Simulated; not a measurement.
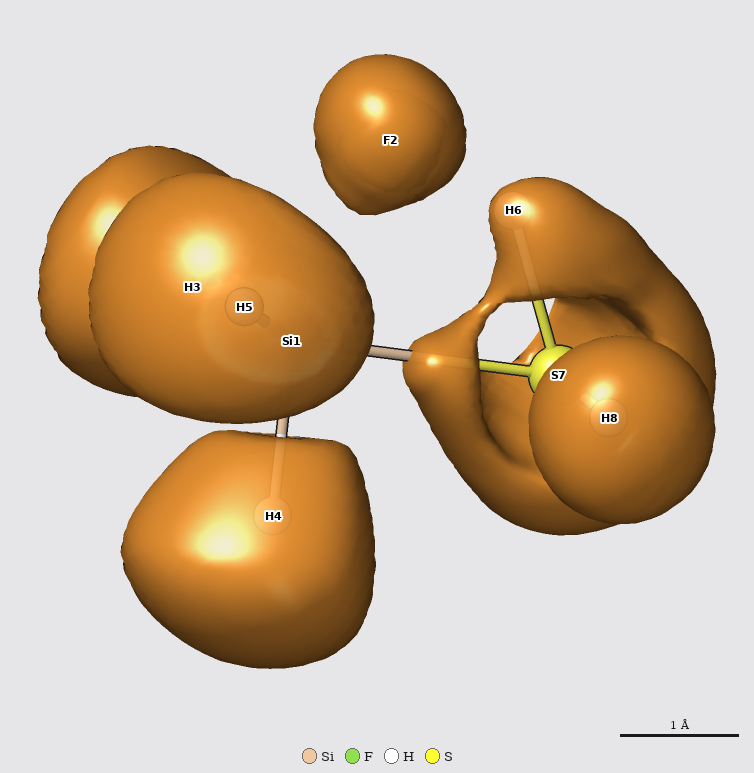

*H₅SSi···F. Isosurface of the electron localisation function at 0.8 (orange), seen across its widest extent. Core shells and regions of very low density are left out.*

A transition-state structure; geometry: PBE0-D4/def2-TZVP.

These are results of RKS PBE0-D4/def2-TZVPP, not measurements.

```xyz
8

Si   -0.5296    0.1434   -0.5820
F     1.2365   -0.5343   -0.8096
H    -1.0643   -1.0169   -1.3266
H    -1.7467    0.7089    0.0890
H    -0.0401    1.3348   -1.3184
H     1.2306   -0.7272    0.4414
S     0.2538   -0.5738    1.5894
H     0.6598    0.6652    1.9169
```

**Where are the electrons localised?**

The surface consists of four regions around hydrogen nuclei, one region wrapped around F (its valence shell) and one joined region spread over several atoms (H, S), in which their bonds and any lone pairs are merged.

Values along some short contacts:
F2···H6 (1.27 Å): the ELF climbs to about 0.90 towards the hydrogen, whose own shell it is. Si–S (2.42 Å): the ELF peaks at about 0.90 between the atoms (localised, covalent bonding).

Run time: the PBE0-D4/def2-TZVPP run behind this (8 atoms in its input) took 3.3 s (wall time) on 2 threads of Arm Neoverse V1. Launch command: `dft run in.yaml --threads 2 --pin off --events-out ev --progress --plain --max-ram 4352MiB`. The host was shared, so the time is rough. The program was a development build.
